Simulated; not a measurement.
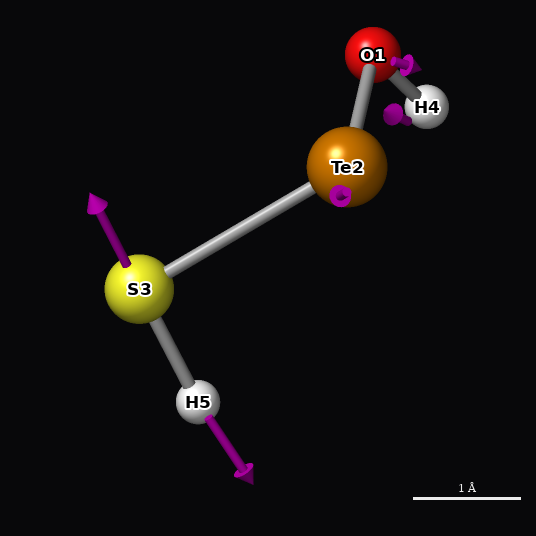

Arrows show the forces on the atoms, 1 Å of arrow for 1 eV/Å; forces under a tenth of the largest aren't drawn. Level of theory: ωB97M-V/def2-TZVPP.

Question: Which bond do the forces act along most?

Answer: S3–H5, now 1.312 Å: the forces push its atoms apart, so a first step downhill lengthens it.

List the force components in the frame of the picture (x right, y up, z towards the viewer), in eV/Å.

```json
{"atom": "O1", "Fx": "0.27", "Fy": "−0.08", "Fz": "−0.19"}
{"atom": "Te2", "Fx": "−0.12", "Fy": "−0.07", "Fz": "−0.36"}
{"atom": "S3", "Fx": "−0.35", "Fy": "0.68", "Fz": "0.45"}
{"atom": "H4", "Fx": "−0.23", "Fy": "0.11", "Fz": "0.40"}
{"atom": "H5", "Fx": "0.43", "Fy": "−0.64", "Fz": "−0.31"}
```

Timing: the wB97M-V/def2-TZVPP run behind this (5 atoms in its input) took 4.5 s of wall time on 4 threads (processor not recorded). The program was a development build.
